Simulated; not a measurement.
# How bonds meet in amorphous TiO₁.₉₂

Amorphous TiO₁.₉₂ at 3.40 g/cm³. 70 atoms were held at 3200 K for 0.7 ps with the machine-learned potential MACE-MP-0b2 and cooled to 300 K within 2.7 ps, which gives the atoms little time to settle. After that cell and atoms were relaxed with PBE, which took the density from 3.63 to 3.40 g/cm³.

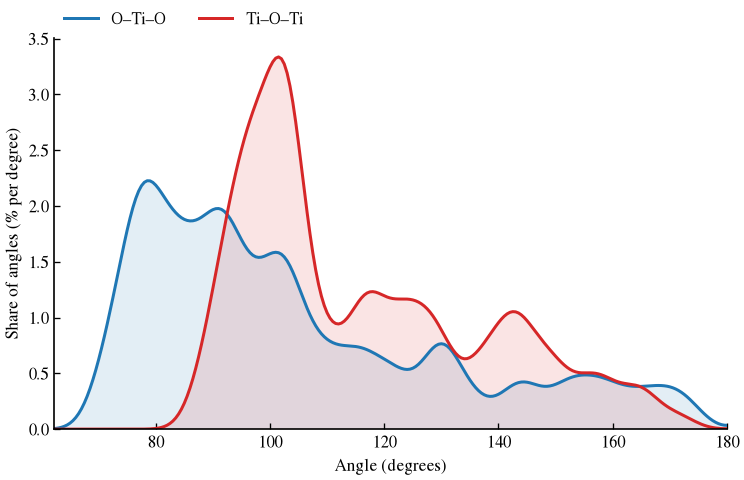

The O–Ti–O angles average 104.8° with a standard deviation of 27.2°; 12 of the 24 Ti atoms have six neighbours, 10 five and 2 four, counted to 2.8 Å. The Ti–O–Ti angles average 116.2° with a standard deviation of 21.3°. The curves are smoothed by 3°.

Values given without a source come from calculations.

Measured cost: 8.1 min on 4 threads of Arm Neoverse V1, shared host (cell relaxation, PBE, Ti12O23, 70 atoms, k-mesh 1×1×1, cutoff 420 eV).
